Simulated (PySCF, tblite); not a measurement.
# C₆H₁₃Ga: geometry, infrared bands and NMR shifts

Wanted: the infrared bands and NMR shifts of C₆H₁₃Ga (`CC/C=[CH]/[Ga]([CH3])[CH3]`), by calculation.

Programs: tblite 0.8.0 and PySCF 2.14.0, with density-fitted response routines of our own. Each step states its level of theory. These are calculated values for one molecule in the gas phase, unless marked as measured. Atoms are numbered from 0 throughout.

## Step 1: The molecule as given

20 atoms, charge 0, multiplicity 1; geometry from: force field or distance geometry start.

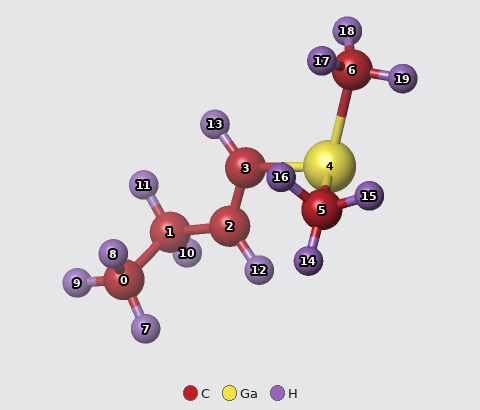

As it starts; carbon red, gallium yellow, hydrogen purple, atoms numbered; sticks join atoms by distance.

## Step 2: Relaxing the molecule with GFN2-xTB

What the job is given:

```
{"job": {"kind": "relax", "xc": "GFN2-xTB", "basis": "xTB"}, "charge": 0, "multiplicity": 1}
C      3.287100     0.472800    -0.284900
C      2.538600    -0.862500    -0.302500
C      1.146200    -0.535600    -0.715800
C      0.159900    -0.816800     0.107700
Ga    -1.732300    -0.309300    -0.592500
C     -2.100900     1.583900    -0.734500
C     -3.251900    -0.839400     0.785300
H      3.319900     0.948900    -1.271500
H      2.736500     1.082600     0.486900
H      4.307200     0.302400     0.095900
H      2.949800    -1.559100    -1.070200
H      2.582900    -1.269600     0.724800
H      0.951800    -0.058100    -1.690300
H      0.383100    -1.296300     1.083500
H     -1.588600     2.397200    -1.293400
H     -3.176000     1.564900    -0.984800
H     -1.972400     1.838800     0.365300
H     -3.319500    -0.020100     1.518800
H     -3.123300    -1.840800     1.244300
H     -4.103400    -0.773200     0.115200
```

Launch:

```bash
$ OMP_NUM_THREADS=1 python probes_run.py task.json out
```

The driver reads the jobs from task.json and runs them one after another.

The log of the run:

```text
step      E/eV     max force
  0    -559.12537    2.491
  1    -559.37533    1.793
  2    -559.57666    1.059
  3    -559.65334    0.969
  4    -559.73245    0.770
  5    -559.79371    0.520
  6    -559.84084    0.808
  7    -559.89218    0.823
  8    -559.92915    0.513
  9    -559.96450    0.581
 10    -560.00718    0.632
 11    -560.05173    0.567
 12    -560.08084    0.459
 13    -560.10013    0.319
 14    -560.11424    0.301
 15    -560.12502    0.203
 16    -560.13400    0.243
 17    -560.14284    0.258
 18    -560.15272    0.226
 19    -560.16390    0.227
 20    -560.17426    0.234
 21    -560.18249    0.229
 22    -560.18901    0.212
 23    -560.19505    0.225
 24    -560.20155    0.196
 25    -560.20768    0.194
 26    -560.21274    0.171
 27    -560.21706    0.178
 28    -560.22155    0.169
 29    -560.22652    0.202
 30    -560.23151    0.144
 31    -560.23562    0.153
 32    -560.23839    0.192
 33    -560.24109    0.158
 34    -560.24476    0.108
 35    -560.24872    0.129
 36    -560.25353    0.147
 37    -560.25847    0.169
 38    -560.26322    0.185
 39    -560.26832    0.186
 40    -560.27411    0.168
 41    -560.28035    0.169
 42    -560.28589    0.163
 43    -560.28997    0.131
 44    -560.29273    0.101
 45    -560.29450    0.083
 46    -560.29598    0.081
 47    -560.29746    0.093
 48    -560.29874    0.088
 49    -560.29977    0.089
 50    -560.30063    0.067
 51    -560.30152    0.057
 52    -560.30221    0.061
 53    -560.30265    0.053
 54    -560.30301    0.052
 55    -560.30348    0.062
 56    -560.30407    0.061
 57    -560.30471    0.069
 58    -560.30529    0.073
 59    -560.30582    0.075
 60    -560.30640    0.074
 61    -560.30716    0.070
 62    -560.30805    0.088
 63    -560.30891    0.071
 64    -560.30965    0.068
 65    -560.31032    0.055
 66    -560.31100    0.060
 67    -560.31182    0.065
 68    -560.31263    0.068
 69    -560.31323    0.062
 70    -560.31362    0.058
 71    -560.31400    0.048
 72    -560.31452    0.050
 73    -560.31521    0.056
 74    -560.31559    0.038
 75    -560.31585    0.042
 76    -560.31607    0.037
 77    -560.31637    0.044
 78    -560.31668    0.037
 79    -560.31694    0.030
 80    -560.31710    0.026
 81    -560.31722    0.025
 82    -560.31735    0.026
 83    -560.31752    0.033
 84    -560.31772    0.038
 85    -560.31801    0.048
 86    -560.31837    0.050
 87    -560.31876    0.040
 88    -560.31911    0.031
 89    -560.31938    0.027
 90    -560.31957    0.030
 91    -560.31970    0.031
 92    -560.31981    0.029
 93    -560.31993    0.023
 94    -560.32006    0.027
 95    -560.32017    0.029
 96    -560.32027    0.025
 97    -560.32036    0.019
 98    -560.32047    0.026
 99    -560.32056    0.027
100    -560.32064    0.021
101    -560.32072    0.020
102    -560.32081    0.021
103    -560.32093    0.023
104    -560.32104    0.019
105    -560.32114    0.023
106    -560.32125    0.026
107    -560.32145    0.036
108    -560.32176    0.047
109    -560.32213    0.045
110    -560.32245    0.046
111    -560.32267    0.034
112    -560.32288    0.044
113    -560.32312    0.059
114    -560.32334    0.036
115    -560.32349    0.026
116    -560.32359    0.036
117    -560.32375    0.042
118    -560.32401    0.042
119    -560.32424    0.030
120    -560.32439    0.019
121    -560.32447    0.018
122    -560.32455    0.023
123    -560.32466    0.029
124    -560.32477    0.021
125    -560.32486    0.019
126    -560.32492    0.021
127    -560.32500    0.022
128    -560.32512    0.024
129    -560.32528    0.025
130    -560.32549    0.032
131    -560.32572    0.034
132    -560.32609    0.040
133    -560.32669    0.063
134    -560.32763    0.082
135    -560.32862    0.072
136    -560.32941    0.051
137    -560.32969    0.108
138    -560.33027    0.039
139    -560.33060    0.035
140    -560.33114    0.047
141    -560.33143    0.048
142    -560.33182    0.050
143    -560.33225    0.049
144    -560.33269    0.059
145    -560.33274    0.083
146    -560.33322    0.040
147    -560.33339    0.032
148    -560.33360    0.022
149    -560.33372    0.020
150    -560.33382    0.017
151    -560.33388    0.015
152    -560.33392    0.016
153    -560.33396    0.016
154    -560.33401    0.014
155    -560.33406    0.016
156    -560.33412    0.019
157    -560.33419    0.023
158    -560.33432    0.029
159    -560.33454    0.035
160    -560.33485    0.042
161    -560.33514    0.035
162    -560.33541    0.040
163    -560.33564    0.043
164    -560.33593    0.037
165    -560.33629    0.030
166    -560.33644    0.033
167    -560.33658    0.037
168    -560.33673    0.030
169    -560.33700    0.033
170    -560.33711    0.036
171    -560.33726    0.027
172    -560.33733    0.016
173    -560.33738    0.015
174    -560.33742    0.014
175    -560.33745    0.010
176    -560.33746    0.007
```

Step by step: (not every step is listed)

```csv
step,energy from step 0 (eV),largest force (eV/Å)
0,0.0000,2.4908
1,-0.2500,1.7925
2,-0.4513,1.0585
3,-0.5280,0.9689
4,-0.6071,0.7700
5,-0.6683,0.5205
6,-0.7155,0.8079
7,-0.7668,0.8230
8,-0.8038,0.5129
24,-1.0762,0.1961
40,-1.1487,0.1678
56,-1.1787,0.0610
72,-1.1892,0.0498
88,-1.1937,0.0305
104,-1.1957,0.0187
120,-1.1990,0.0195
136,-1.2040,0.0508
152,-1.2086,0.0157
168,-1.2114,0.0303
171,-1.2119,0.0272
172,-1.2120,0.0162
173,-1.2120,0.0146
174,-1.2120,0.0137
175,-1.2121,0.0102
176,-1.2121,0.0075
```

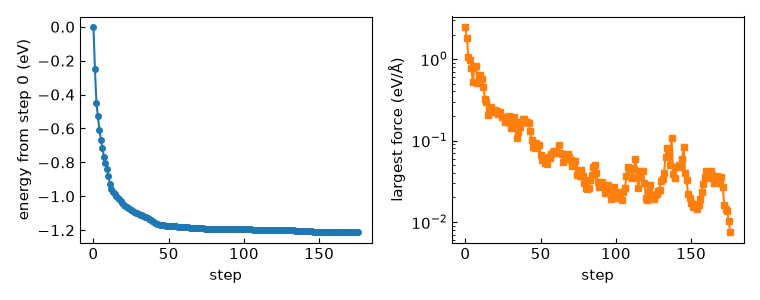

Energy and largest force along the relaxation.

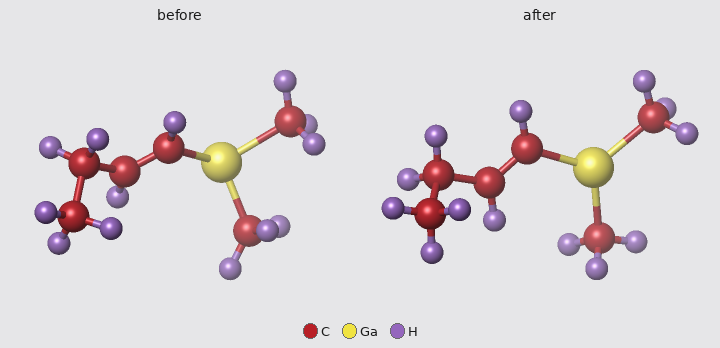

Before and after, at one scale.

Close pairs (by a distance rule), those that changed most:

```csv
bond,before (Å),after (Å),change (Å)
Ga4–C5,1.934,2.045,+0.111
Ga4–C6,2.119,2.046,-0.072
C3–Ga4,2.080,2.024,-0.057
C5–H16,1.136,1.094,-0.042
C0–H8,1.127,1.088,-0.039
C1–H10,1.115,1.094,-0.021
C3–H13,1.110,1.091,-0.019
C5–H14,1.112,1.094,-0.018
```

The next job starts from the end point, and lists it.

## Step 3: Infrared spectrum with GFN2-xTB

What the job is given:

```
{"job": {"kind": "ir", "xc": "GFN2-xTB", "basis": "xTB"}, "charge": 0, "multiplicity": 1}
C      3.413558     0.378454     0.023257
C      2.498928    -0.694209    -0.568058
C      1.067033    -0.252934    -0.538395
C      0.074616    -0.863544     0.106425
Ga    -1.788406    -0.075769     0.047077
C     -2.093307     1.614446    -1.063588
C     -3.323896    -0.940176     1.087443
H      3.320206     1.308930    -0.532630
H      3.147054     0.570875     1.060437
H      4.451885     0.056667    -0.013892
H      2.793831    -0.879878    -1.605415
H      2.613963    -1.625451    -0.009017
H      0.865672     0.663572    -1.090981
H      0.306924    -1.776873     0.656399
H     -1.783076     1.478888    -2.103516
H     -3.153821     1.883279    -1.064649
H     -1.534741     2.467345    -0.667297
H     -3.733186    -0.244656     1.826800
H     -3.003409    -1.841407     1.617847
H     -4.144977    -1.216879     0.419019
```

The log of the run:

```text
mode    cm-1     km/mol
  1      23.4      0.04
  2      33.0      0.11
  3      59.1      0.16
  4      66.0      0.01
  5      78.9      0.20
  6      98.0      0.19
  7     117.9      2.75
  8     156.1      4.41
  9     175.1      7.38
 10     220.9      4.03
 11     304.9      8.41
 12     369.5      2.35
 13     462.3     25.05
 14     511.6     71.91
 15     552.8      0.17
 16     568.9     47.03
 17     598.4    126.27
 18     612.1     62.89
 19     646.0    163.74
 20     690.3     10.88
 21     827.6     10.52
 22     932.3     13.09
 23    1014.6     12.18
 24    1044.7      5.45
 25    1078.8      2.64
 26    1092.3      8.45
 27    1187.9     13.13
 28    1241.2      0.66
 29    1264.3      0.70
 30    1274.2      1.70
 31    1277.0      2.16
 32    1321.1      0.84
 33    1409.7      0.69
 34    1446.5      0.10
 35    1452.7      0.13
 36    1455.5      0.89
 37    1459.6      0.46
 38    1476.7      1.50
 39    1500.6      2.55
 40    1505.0      1.83
 41    1633.7     50.14
 42    2927.8     30.38
 43    2930.0     27.66
 44    2933.9     25.18
 45    2935.0      9.69
 46    2936.5     46.21
 47    2940.7     69.40
 48    2942.5     38.00
 49    2945.1     43.39
 50    2963.5     21.35
 51    2980.2     55.57
 52    3031.4     49.28
 53    3031.6     57.93
 54    3036.9     28.79
```

The strongest bands and the atoms that carry them (share of the mass-weighted mode):

```csv
cm⁻¹,km/mol,atoms
512,71.9,"C5 31 %, C6 30 %, Ga4 24 %"
598,126.3,"H16 20 %, H17 20 %, H19 17 %, H14 16 %"
612,62.9,"C3 43 %, H13 12 %"
646,163.7,"H15 25 %, H18 22 %, C5 11 %"
1634,50.1,"C2 56 %, C3 39 %"
2941,69.4,"H18 42 %, H15 15 %, H14 14 %"
2980,55.6,H11 85 %
3032,57.9,"H9 52 %, H7 38 %"
```

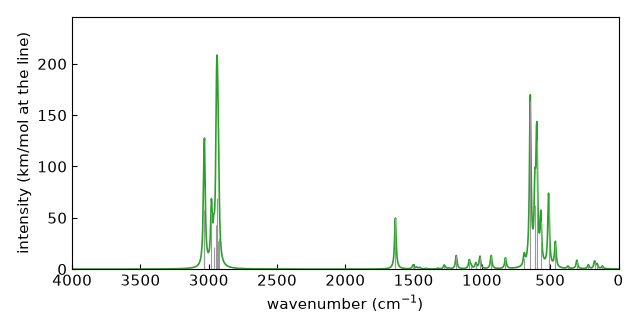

The infrared spectrum from these modes, unscaled. Lines are broadened to a width of 14 cm⁻¹ (Lorentzian).

## Step 4: Shielding tensors: PBE0/pcSseg-1

The job, as its differences from that of step 3:

```diff
@@ -1,2 +1,2 @@
-{"job": {"kind": "ir", "xc": "GFN2-xTB", "basis": "xTB"}, "charge": 0, "multiplicity": 1}
+{"job": {"kind": "nmr", "xc": "PBE0", "basis": "pcSseg-1"}, "charge": 0, "multiplicity": 1}
 C      3.413558     0.378454     0.023257
```

Method: GIAO PBE0/pcSseg-1 NMR shielding, non-relativistic, gas phase.

The log of the run:

```text
coarse grid: 70632 points
cycle   1  E = -2160.3725908892  dE = -2.926e-01  |g| = 1.088e+00  |ddm| = 3.909e+00
cycle   2  E = -2160.2913833873  dE =  8.121e-02  |g| = 1.293e+00  |ddm| = 1.387e+00
cycle   3  E = -2160.5177631779  dE = -2.264e-01  |g| = 8.401e-02  |ddm| = 8.602e-01
cycle   4  E = -2160.5182515307  dE = -4.884e-04  |g| = 4.433e-02  |ddm| = 8.688e-02
cycle   5  E = -2160.5186973611  dE = -4.458e-04  |g| = 9.376e-03  |ddm| = 3.737e-02
cycle   6  E = -2160.5187160316  dE = -1.867e-05  |g| = 3.750e-03  |ddm| = 1.030e-02
cycle   7  E = -2160.5187196144  dE = -3.583e-06  |g| = 5.932e-04  |ddm| = 3.502e-03
final grid: 150376 points
cycle   8  E = -2160.5186902471  dE =  3.595e-08  |g| = 7.846e-04  |ddm| = 2.091e-03
cycle   9  E = -2160.5186900144  dE =  2.327e-07  |g| = 1.244e-03  |ddm| = 1.854e-03
cycle  10  E = -2160.5186904097  dE = -3.954e-07  |g| = 1.305e-04  |ddm| = 1.104e-03
cycle  11  E = -2160.5186904140  dE = -4.299e-09  |g| = 2.928e-05  |ddm| = 1.292e-04
cycle  12  E = -2160.5186904142  dE = -1.969e-10  |g| = 1.669e-06  |ddm| = 2.417e-05
converged SCF energy = -2160.5186904142

GIAO shielding tensors (ppm)
atom      isotropic    diamagn.    paramagn.     s11        s22        s33       span
  0 C      169.825     246.450     -76.625    159.173    164.921    185.382     26.208
  1 C      149.285     248.568     -99.283    136.422    141.611    169.821     33.399
  2 C       19.811     259.665    -239.855   -106.309     24.636    141.105    247.414
  3 C       38.923     259.536    -220.612    -67.278     33.265    150.784    218.061
  4 Ga    1120.907    2639.664   -1518.757    950.321   1146.462   1265.939    315.618
  5 C      188.869     253.095     -64.226    172.252    195.131    199.225     26.973
  6 C      184.886     252.381     -67.495    168.574    190.395    195.688     27.114
  7 H       30.558      29.758       0.799     26.662     29.079     35.931      9.269
  8 H       30.807      30.248       0.558     27.092     29.442     35.886      8.794
  9 H       30.455      26.653       3.802     26.163     27.524     37.677     11.514
 10 H       29.249      30.094      -0.845     25.571     28.071     34.105      8.534
 11 H       29.628      31.806      -2.178     25.790     29.465     33.628      7.838
 12 H       24.978      37.303     -12.325     21.081     22.782     31.073      9.992
 13 H       24.837      34.872     -10.035     21.481     24.227     28.802      7.321
 14 H       31.331      31.805      -0.474     26.531     28.822     38.641     12.110
 15 H       31.115      29.006       2.109     26.043     29.161     38.141     12.098
 16 H       31.399      32.342      -0.943     26.682     28.755     38.762     12.080
 17 H       31.358      29.572       1.787     26.975     28.553     38.548     11.573
 18 H       31.040      31.242      -0.202     25.991     28.855     38.275     12.284
 19 H       31.346      28.666       2.680     26.879     28.552     38.606     11.727
```

It took 2 min on 1 thread of Intel Xeon at 2.50GHz, shared host; peak memory 0.86 GiB.

Shifts follow as δ = σ(reference) − σ, with reference shieldings (ppm) from runs at the same level and on the same kind of geometry: 1H TMS 31.72, 13C TMS 186.9. The references are single molecules in the gas phase. Atoms listed in one row are averaged.

| atoms | environment | σ (ppm) | δ (ppm) |
| --- | --- | --- | --- |
| C2 | alkene CH | 19.8 | 167.1 |
| C3 | alkene CH | 38.9 | 148.0 |
| C1 | allylic sp3 CH2 | 149.3 | 37.6 |
| C0 | methyl carbon | 169.8 | 17.1 |
| C5, C6 | methyl carbon bonded to Ga | 186.9 | 0.0 |
| H13 | hydrogen on an alkene CH | 24.84 | 6.88 |
| H12 | hydrogen on an alkene CH | 24.98 | 6.74 |
| H10, H11 | hydrogen on an allylic sp3 CH2 | 29.44 | 2.28 |
| H7, H8, H9 | hydrogen on a methyl carbon | 30.61 | 1.11 |
| H14, H15, H16, H17, H18, H19 | hydrogen on a methyl carbon bonded to Ga | 31.27 | 0.45 |
| Ga4 | Ga bonded to 3 C | 1121 | – |

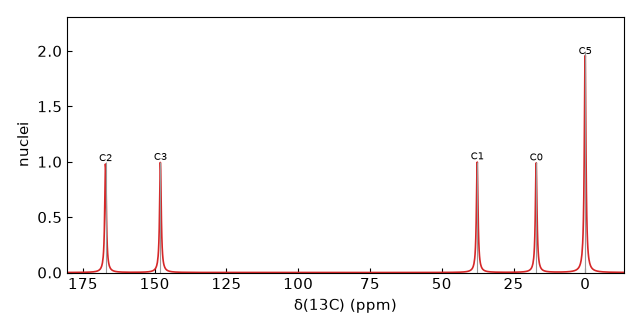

13C lines at the computed shifts, without couplings. Lines are broadened to a width of 0.67 ppm (Lorentzian).

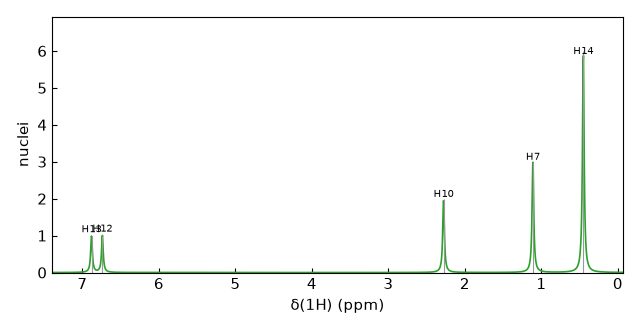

1H lines at the computed shifts, without couplings. Lines are broadened to a width of 0.03 ppm (Lorentzian).

The run also stored atomic charges by several schemes (e):

```csv
atoms,Mulliken,IAO,Hirshfeld,ESP fit
C0,-0.29,-0.41,-0.12,-0.29
C1,-0.19,-0.26,-0.07,0.30
C2,-0.17,-0.09,-0.03,-0.12
C3,-0.49,-0.44,-0.20,-0.70
Ga4,0.95,0.80,0.49,0.95
"C5, C6",-0.68,-0.72,-0.25,-0.82
```

Mulliken charges:

C0 -0.29; C1 -0.19; C2 -0.17; C3 -0.49; Ga4 0.95; C5 -0.69; C6 -0.68; H7 0.11; H8 0.12; H9 0.12; H10 0.13; H11 0.11; H12 0.10; H13 0.09; H14 0.13; H15 0.13; H16 0.13; H17 0.13; H18 0.13; H19 0.13

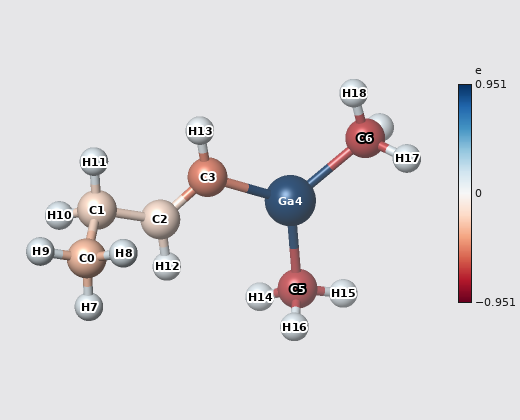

Mulliken charges, as colours on the atoms.

Mayer bond orders: C0–C1 1.04, C1–C2 1.03, C2–C3 1.82, C3–Ga4 0.81, Ga4–C5 0.88, Ga4–C6 0.89.

## Step 5: Results

| quantity | value |
| --- | --- |
| strongest single infrared mode (GFN2-xTB) | 646 cm⁻¹, 164 km/mol |
| zero-point energy (GFN2-xTB) | 102.6 kcal/mol |
| 13C shifts against TMS (PBE0/pcSseg-1, means over atoms taken as alike) | 167.1, 148.0, 37.6, 17.1, 0.0 ppm |
| 1H shifts against TMS (PBE0/pcSseg-1, means over atoms taken as alike) | 6.88, 6.74, 2.28, 1.11, 0.45 ppm |
| shieldings of Ga (PBE0/pcSseg-1) | Ga4 1120.9 ppm |

**Reading.** The optimisation took 176 steps and gained 1.212 eV; among the close pairs (by a distance rule), Ga4–C5 changed most, from 1.934 to 2.045 Å. All 54 modes are real, so the xTB geometry is a minimum. The strongest single mode, at 646 cm⁻¹, is spread over many atoms; the largest shares are those of H15, H18. GFN2-xTB is a fitted tight-binding method: band positions and strengths are rough. Its intensities can rank the bands wrongly. At PBE0/pcSseg-1: Shielding is most anisotropic at Ga4 (span 316 ppm, paramagnetic term -1519 ppm). Spin-orbit coupling is left out, which matters for shieldings and couplings at and beside the heavy atoms.
